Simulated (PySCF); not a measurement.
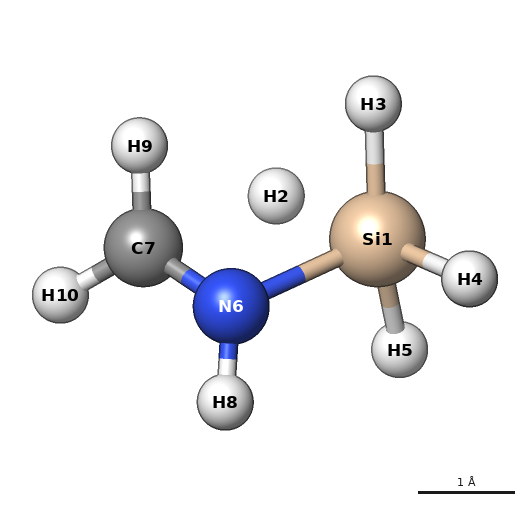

The picture comes from a calculation with PySCF.

Numbered structure. Geometry: start.

Give these bond angles: H3–Si1–N6, H4–Si1–N6, H5–Si1–N6, Si1–N6–C7, Si1–N6–H8, C7–N6–H8, N6–C7–H9, N6–C7–H10.

```
    angle  degrees
H3–Si1–N6    103.8
H4–Si1–N6     97.9
H5–Si1–N6     94.1
Si1–N6–C7    101.6
Si1–N6–H8    116.2
 C7–N6–H8    116.3
 N6–C7–H9    117.6
N6–C7–H10    123.1
```

Run time: the PBE0-D4/def2-SVP run behind this (10 atoms in its input) took 65 s (wall time) on 4 threads of Arm Neoverse V2. The host was shared with other jobs.
